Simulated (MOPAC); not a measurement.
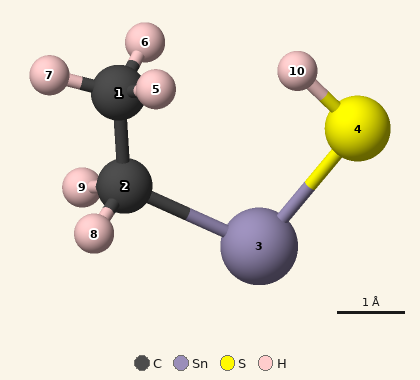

The starting structure (ball-and-stick view, seen at a tilt; atoms are numbered from 1 in the order of the input). Sticks mark near contacts. Bond lengths as drawn: C–C 1.53 Å, C–H 1.09 to 1.10 Å, C–Sn 2.29 Å, H–S 1.32 Å and S–Sn 2.43 Å.

**Run report: C$_{2}$H$_{6}$SSn, geometry relaxation (part 1 of 2)**

- system: C$_{2}$H$_{6}$SSn, SMILES C[CH2][Sn][SH]
- method: PM7-HH, closed shell, dispersion built in, COSMO solvent chloroform (MOPAC 23.2.5)

The geometry comes from this level: GFN2-xTB.

The input (calc.mop)
```
PM7-HH EF GNORM=0.05 CYCLES=200 EPS=4.71 AUX(PRECISION=6) THREADS=1
C2H6SSn charge 0

C
C 1 r2
Sn 2 r3 1 a3
S 3 r4 2 a4 1 d4
H 1 r5 2 a5 3 d5
H 1 r6 5 a6 2 d6
H 1 r7 5 a7 6 d7
H 2 r8 1 a8 5 d8
H 2 r9 8 a9 1 d9
H 4 r10 3 a10 2 d10

r2 1.526211
r3 2.290851
a3 121.242490
r4 2.432842
a4 99.185810
d4 4.034790
r5 1.089335
a5 110.993170
d5 -60.692650
r6 1.089380
a6 108.597320
d6 -122.328140
r7 1.090046
a7 107.652210
d7 -116.369230
r8 1.098911
a8 108.382540
d8 62.018380
r9 1.098286
a9 105.320300
d9 -115.854270
r10 1.320388
a10 99.623410
d10 -2.803860
```

Launched with:
```bash
mopac calc.mop
```

Output
```
MOPAC v23.2.5
PM7-HH CALCULATION RESULTS

 *  PM7        - The PM7 Hamiltonian to be used
 *  EPS=4.71   - USE COSMO IMPLICIT SOLVATION MODEL
 *  EF         - USE EF ROUTINE FOR MINIMUM SEARCH
 *  THREADS=1  - MULTI-THREADING NOT USED
 *  CYCLES=    - DO A MAXIMUM OF 200 STEPS
 *  GNORM      - EXIT WHEN GRADIENT NORM DROPS BELOW 0.050
 *  AUX        - OUTPUT AUXILIARY INFORMATION
PM7-HH EF GNORM=0.05 CYCLES=200 EPS=4.71 AUX(PRECISION=6) THREADS=1 SYMMETRY
 C2H6SSn charge 0

  ATOM    CHEMICAL      BOND LENGTH      BOND ANGLE     TWIST ANGLE
 NUMBER    SYMBOL       (ANGSTROMS)      (DEGREES)       (DEGREES)
   (I)                     NA:I           NB:NA:I       NC:NB:NA:I       NA    NB    NC
     1       C          0.00000000       0.0000000       0.0000000        0     0     0
     2       C          1.52621100  *    0.0000000       0.0000000        1     0     0
     3      Sn          2.29085100  *  121.2424900  *    0.0000000        2     1     0
     4       S          2.43284200  *   99.1858100  *    4.0347900  *     3     2     1
     5       H          1.08933500  *  110.9931700  *  -60.6926500  *     1     2     3
     6       H          1.08938000  *  108.5973200  * -122.3281400  *     1     5     2
     7       H          1.09004600  *  107.6522100  * -116.3692300  *     1     5     6
     8       H          1.09891100  *  108.3825400  *   62.0183800  *     2     1     5
     9       H          1.09828600  *  105.3203000  * -115.8542700  *     2     8     1
    10       H          1.32038800  *   99.6234100  *   -2.8038600  *     4     3     2

          CARTESIAN COORDINATES

    NO.       ATOM           X           Y           Z

     1         C          0.0000      0.0000      0.0000
     2         C          1.5262      0.0000      0.0000
     3        Sn          2.7144      1.9586      0.0000
     4         S          0.8676      3.5332      0.1690
     5         H         -0.3903      0.4978      0.8869
     6         H         -0.3910      0.5052     -0.8824
     7         H         -0.3854     -1.0196     -0.0033
     8         H          1.8728     -0.5636      0.8774
     9         H          1.8731     -0.5745     -0.8694
    10         H         -0.1466      2.6884      0.1354

           Empirical Formula: C2 H6 Sn S  =    10 atoms

      MOLECULAR POINT GROUP   :   Cs

      RHF CALCULATION, NO. OF DOUBLY OCCUPIED LEVELS = 12

          Geometry optimization using EF

          DIAGONAL MATRIX USED AS START HESSIAN
```

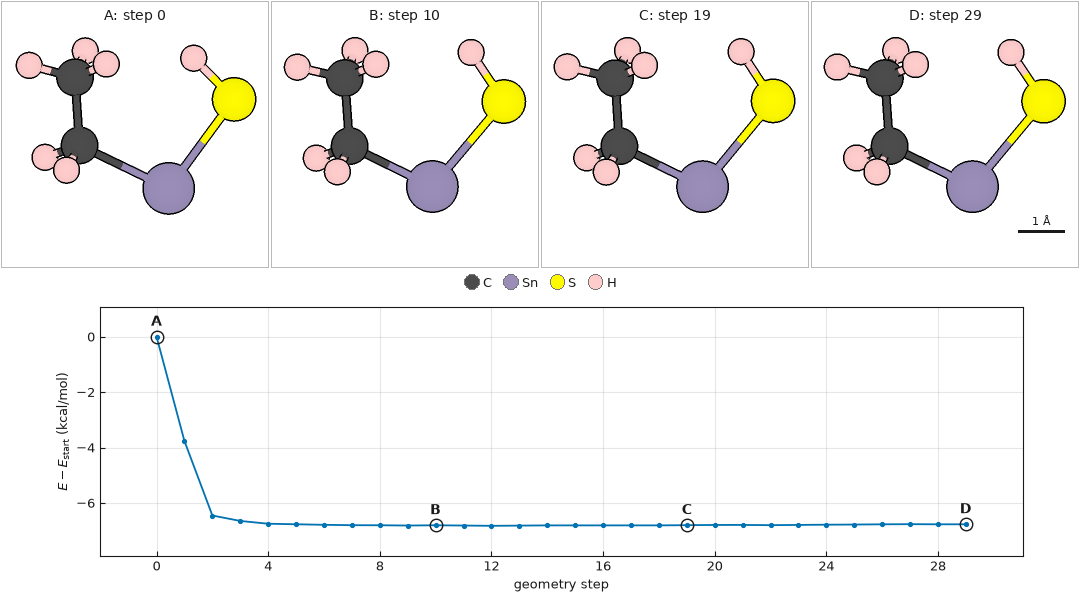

Frames of the relaxation (ball-and-stick view, seen at a tilt) above the curves, on which the letters mark them (steps are counted from 0).

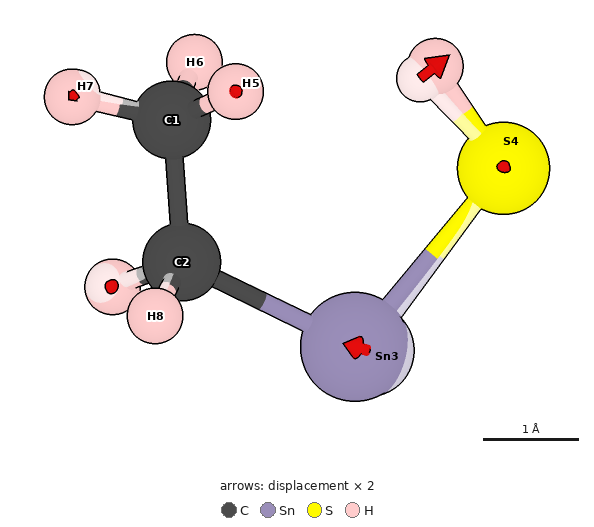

Start (faint) and end (solid) with the displacements as red arrows, magnified 2 times (ball-and-stick view, seen at a tilt). The two geometries are laid on each other by the best rigid fit. H10 moves most after the best rigid fit: 0.21 Å. Largest moves by element: H 0.21 Å, Sn 0.16 Å, S 0.06 Å, C 0.02 Å. Distances before and after: C2–Sn3 2.291 → 2.126 Å, C1–H7 1.090 → 1.118 Å, S4–H10 1.320 → 1.347 Å, C1–H5 1.089 → 1.114 Å. Among the angles that change: Sn3–S4–H10 99.6° → 105.7°, C2–Sn3–S4 99.2° → 103.2°, H8–C2–H9 105.3° → 108.3°. The energy falls by 6.77 kcal/mol in 29 geometry steps. (Atoms are counted from 1 in the order of the input.)

```
 CYCLE:     1 TIME:   0.016 TIME LEFT:  2.00D  GRAD.:    66.107 HEAT:  11.50776
 CYCLE:     2 TIME:   0.000 TIME LEFT:  2.00D  GRAD.:    41.593 HEAT:  7.740107
 CYCLE:     3 TIME:   0.008 TIME LEFT:  2.00D  GRAD.:    13.257 HEAT:  5.055242
 CYCLE:     4 TIME:   0.000 TIME LEFT:  2.00D  GRAD.:     7.591 HEAT:  4.858903
 CYCLE:     5 TIME:   0.008 TIME LEFT:  2.00D  GRAD.:     3.857 HEAT:  4.758332
 CYCLE:     6 TIME:   0.000 TIME LEFT:  2.00D  GRAD.:     2.802 HEAT:  4.738834
 CYCLE:     7 TIME:   0.008 TIME LEFT:  2.00D  GRAD.:     2.626 HEAT:  4.719566
 CYCLE:     8 TIME:   0.008 TIME LEFT:  2.00D  GRAD.:     1.001 HEAT:  4.705246
 CYCLE:     9 TIME:   0.000 TIME LEFT:  2.00D  GRAD.:     0.613 HEAT:  4.703137
 CYCLE:    10 TIME:   0.008 TIME LEFT:  2.00D  GRAD.:     0.458 HEAT:  4.693639
 CYCLE:    11 TIME:   0.000 TIME LEFT:  2.00D  GRAD.:     0.473 HEAT:  4.702821
 CYCLE:    12 TIME:   0.008 TIME LEFT:  2.00D  GRAD.:     0.407 HEAT:  4.693549
 CYCLE:    13 TIME:   0.000 TIME LEFT:  2.00D  GRAD.:     0.474 HEAT:  4.682632
 CYCLE:    14 TIME:   0.008 TIME LEFT:  2.00D  GRAD.:     0.520 HEAT:  4.690439
 CYCLE:    15 TIME:   0.008 TIME LEFT:  2.00D  GRAD.:     0.411 HEAT:  4.698779
 CYCLE:    16 TIME:   0.008 TIME LEFT:  2.00D  GRAD.:     0.279 HEAT:  4.698607
 CYCLE:    17 TIME:   0.008 TIME LEFT:  2.00D  GRAD.:     2.158 HEAT:  4.698816
 CYCLE:    18 TIME:   0.031 TIME LEFT:  2.00D  GRAD.:     0.145 HEAT:  4.698988
 CYCLE:    19 TIME:   0.039 TIME LEFT:  2.00D  GRAD.:     0.121 HEAT:  4.699075
 CYCLE:    20 TIME:   0.008 TIME LEFT:  2.00D  GRAD.:     2.114 HEAT:  4.706236
 CYCLE:    21 TIME:   0.016 TIME LEFT:  2.00D  GRAD.:     0.851 HEAT:  4.714422
 CYCLE:    22 TIME:   0.008 TIME LEFT:  2.00D  GRAD.:     0.355 HEAT:  4.715262
 CYCLE:    23 TIME:   0.016 TIME LEFT:  2.00D  GRAD.:     0.282 HEAT:  4.706219
 CYCLE:    24 TIME:   0.008 TIME LEFT:  2.00D  GRAD.:     0.232 HEAT:  4.715309
 CYCLE:    25 TIME:   0.008 TIME LEFT:  2.00D  GRAD.:     0.179 HEAT:  4.723640
 CYCLE:    26 TIME:   0.016 TIME LEFT:  2.00D  GRAD.:     0.143 HEAT:  4.728515
 CYCLE:    27 TIME:   0.008 TIME LEFT:  2.00D  GRAD.:     0.119 HEAT:  4.737324
 CYCLE:    28 TIME:   0.008 TIME LEFT:  2.00D  GRAD.:     0.811 HEAT:  4.742694
 CYCLE:    29 TIME:   0.000 TIME LEFT:  2.00D  GRAD.:     2.135 HEAT:  4.737752
 CYCLE:    30 TIME:   0.008 TIME LEFT:  2.00D  GRAD.:     2.138 HEAT:  4.737846

 HEAT OF FORMATION IS ESSENTIALLY STATIONARY

 -------------------------------------------------------------------------------
 PM7-HH EF GNORM=0.05 CYCLES=200 EPS=4.71 AUX(PRECISION=6) THREADS=1 SYMMETRY
 C2H6SSn charge 0

     GEOMETRY OPTIMISED USING EIGENVECTOR FOLLOWING (EF).
     SCF FIELD WAS ACHIEVED

                              PM7-HH CALCULATION

          FINAL HEAT OF FORMATION =          4.73785 KCAL/MOL =      19.82314 KJ/MOL
          VAN DER WAALS AREA      =        140.77 SQUARE ANGSTROMS

          DIELECTRIC ENERGY       =         -0.49725 EV
          COSMO AREA              =        140.77 SQUARE ANGSTROMS
          COSMO VOLUME            =        140.31 CUBIC ANGSTROMS

          GRADIENT NORM           =          2.13839          =       0.67622 PER ATOM
          IONIZATION POTENTIAL    =          9.481188 EV
          HOMO LUMO ENERGIES (EV) =         -9.481 -0.767
          NO. OF FILLED LEVELS    =         12
          MOLECULAR WEIGHT        =        180.8194         POINT GROUP:  Cs

          MOLECULAR DIMENSIONS (Angstroms)

            Atom       Atom       Distance
            H     7    S     4     4.76705
            H    10    H     9     3.12720
            H     8    H     6     2.47274

          SCF CALCULATIONS        =         62

          WALL-CLOCK TIME         =      0.266 SECONDS
          COMPUTATION TIME        =      0.267 SECONDS

       FINAL  POINT  AND  DERIVATIVES

   PARAMETER     ATOM    TYPE            VALUE        GRADIENT
      1          2  C    BOND            1.526748     -0.011326  KCAL/ANGSTROM
      2          3 Sn    BOND            2.125828     -0.023816  KCAL/ANGSTROM
      3          3 Sn    ANGLE         121.779602      0.616693  KCAL/RADIAN
      4          4  S    BOND            2.444344     -0.028581  KCAL/ANGSTROM
      5          4  S    ANGLE         103.203195      0.655455  KCAL/RADIAN
      6          4  S    DIHEDRAL        1.233831      0.008657  KCAL/RADIAN
      7          5  H    BOND            1.113693     -0.016271  KCAL/ANGSTROM
      8          5  H    ANGLE         111.376961     -0.013157  KCAL/RADIAN
      9          5  H    DIHEDRAL      -61.676058     -0.022640  KCAL/RADIAN
     10          6  H    BOND            1.113752     -0.021539  KCAL/ANGSTROM
     11          6  H    ANGLE         109.375265     -0.012359  KCAL/RADIAN
     12          6  H    DIHEDRAL     -123.548881      0.009902  KCAL/RADIAN
     13          7  H    BOND            1.117642     -0.017170  KCAL/ANGSTROM
     14          7  H    ANGLE         107.642402     -0.011425  KCAL/RADIAN
     15          7  H    DIHEDRAL     -116.701814      0.005033  KCAL/RADIAN
     16          8  H    BOND            1.117789      0.033672  KCAL/ANGSTROM
     17          8  H    ANGLE         108.793590     -0.054519  KCAL/RADIAN
     18          8  H    DIHEDRAL       59.405500     -0.003534  KCAL/RADIAN
     19          9  H    BOND            1.117481     -0.035165  KCAL/ANGSTROM
     20          9  H    ANGLE         108.321035     -0.006741  KCAL/RADIAN
     21          9  H    DIHEDRAL     -118.112304      0.006565  KCAL/RADIAN
     22         10  H    BOND            1.346591     -1.806983  KCAL/ANGSTROM
     23         10  H    ANGLE         105.673362      0.697673  KCAL/RADIAN
     24         10  H    DIHEDRAL       -0.446137     -0.040981  KCAL/RADIAN

  ATOM    CHEMICAL      BOND LENGTH      BOND ANGLE     TWIST ANGLE
 NUMBER    SYMBOL       (ANGSTROMS)      (DEGREES)       (DEGREES)
   (I)                     NA:I           NB:NA:I       NC:NB:NA:I       NA    NB    NC
     1       C          0.00000000       0.0000000       0.0000000        0     0     0
     2       C          1.52674804  *    0.0000000       0.0000000        1     0     0
     3      Sn          2.12582811  *  121.7796023  *    0.0000000        2     1     0
     4       S          2.44434355  *  103.2031946  *    1.2338311  *     3     2     1
     5       H          1.11369316  *  111.3769610  *  -61.6760579  *     1     2     3
     6       H          1.11375151  *  109.3752646  * -123.5488811  *     1     5     2
     7       H          1.11764203  *  107.6424019  * -116.7018142  *     1     5     6
     8       H          1.11778906  *  108.7935902  *   59.4055002  *     2     1     5
     9       H          1.11748076  *  108.3210348  * -118.1123040  *     2     8     1
    10       H          1.34659105  *  105.6733615  *   -0.4461373  *     4     3     2

                             CARTESIAN COORDINATES

   1    C        0.000000000     0.000000000     0.000000000
   2    C        1.526748035     0.000000000     0.000000000
   3   Sn        2.646322199     1.807124467     0.000000000
   4    S        0.917860460     3.534726743     0.051242135
   5    H       -0.405943796     0.492045985     0.912914470
   6    H       -0.406025755     0.507149623    -0.904646216
   7    H       -0.368669827    -1.055051612    -0.008506999
   8    H        1.886854725    -0.546301044     0.906272991
   9    H        1.886799913    -0.546537218    -0.905772023
  10    H       -0.255984460     2.874893217     0.055151713

           Empirical Formula: C2 H6 Sn S  =    10 atoms

      MOLECULAR POINT GROUP   :   Cs

                  EIGENVALUES
 -26.77973 -26.10386 -20.55430 -15.16350 -14.44941 -13.48274 -12.95066 -11.94971
 -11.23880 -10.15298  -9.74955  -9.48119  -0.76749  -0.32216  -0.14285  -0.11695
  -0.08338   1.59750   1.84998   2.87446   3.84724   4.57574   5.55386   5.82738
   6.06992   6.71618   7.00401

              NET ATOMIC CHARGES AND DIPOLE CONTRIBUTIONS

  ATOM NO.   TYPE          CHARGE      No. of ELECS.   s-Pop       p-Pop       d-Pop
    1          C          -0.406484        4.4065     1.05507     3.35141
    2          C          -0.612630        4.6126     1.05440     3.55823
    3         Sn           0.796437        3.2036     1.78024     1.42332
    4          S          -0.790534        6.7905     1.89024     4.77767     0.12262
    5          H           0.142645        0.8574     0.85736
    6          H           0.143318        0.8567     0.85668
    7          H           0.143021        0.8570     0.85698
    8          H           0.168980        0.8310     0.83102
    9          H           0.168722        0.8313     0.83128
   10          H           0.246526        0.7535     0.75347
 DIPOLE           X         Y         Z       TOTAL
 POINT-CHG.     4.092    -4.029    -0.131     5.744
 HYBRID        -3.998    -1.256     0.074     4.192
 SUM            0.094    -5.285    -0.057     5.287

          ATOMIC ORBITAL ELECTRON POPULATIONS

     Atom    s        px        py        pz      x^2-y^2     xz        z^2       yz        xy
    1  C   1.05507   1.01485   1.17260   1.16397
    2  C   1.05440   1.06475   1.32096   1.17252
    3 Sn   1.78024   0.74304   0.59733   0.08295
    4  S   1.89024   1.26097   1.57671   1.93999   0.01508   0.00010   0.03139   0.01311   0.06294
    5  H   0.85736
    6  H   0.85668
    7  H   0.85698
    8  H   0.83102
    9  H   0.83128
   10  H   0.75347

 *                    *
 * JOB ENDED NORMALLY *
 *                    *

 TOTAL JOB TIME:             0.27 SECONDS

 == MOPAC DONE ==
```
